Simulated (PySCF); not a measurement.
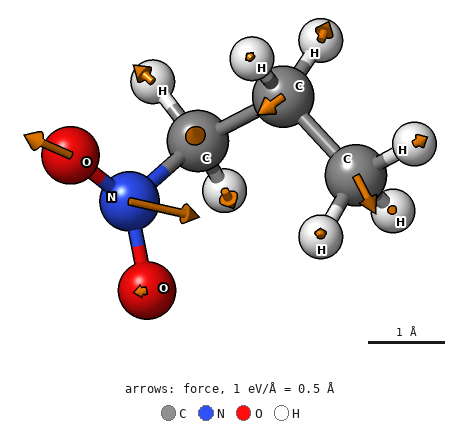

Starting geometry of C3H7NO2 with the computed forces as orange arrows. A ball-and-stick model, seen at a tilt.

The start comes from GFN2-xTB. Its atoms were then displaced at random by about 0.01 Å.

These are results of PBE0-D3(BJ)/def2-SVP geometry optimisation, gas phase in PySCF, not measurements. 

**What follows when this structure is relaxed?**

It isn't relaxed: the largest force vector, on the N atom, is 2.16 eV/Å. The final displacements have little in common with the starting forces (cosine between the two patterns −0.02). The energy falls by 0.122 eV in 16 geometry steps. An O atom moves most after the best rigid fit: 0.96 Å. Largest moves by element: O 0.96 Å, H 0.33 Å, C 0.12 Å, N 0.10 Å. Some distances before and after: C–C 1.491 → 1.520 Å, C–H 1.076 → 1.098 Å, N–O 1.188 → 1.209 Å, C–C 1.524 → 1.512 Å. Bond angles that change, for instance: C–C–N 109.7° → 112.6°, H–C–H 110.9° → 108.4°, C–C–H 113.4° → 111.0°. Among other motions, groups turn about C–N by about 50°.

Timing: the PBE0-D3(BJ)/def2-SVP geometry optimisation behind this (13 atoms in its input) took 82 s of wall time on one thread of Arm Neoverse V1, with a peak memory of 0.52 GiB. The host was shared, so the time is rough.
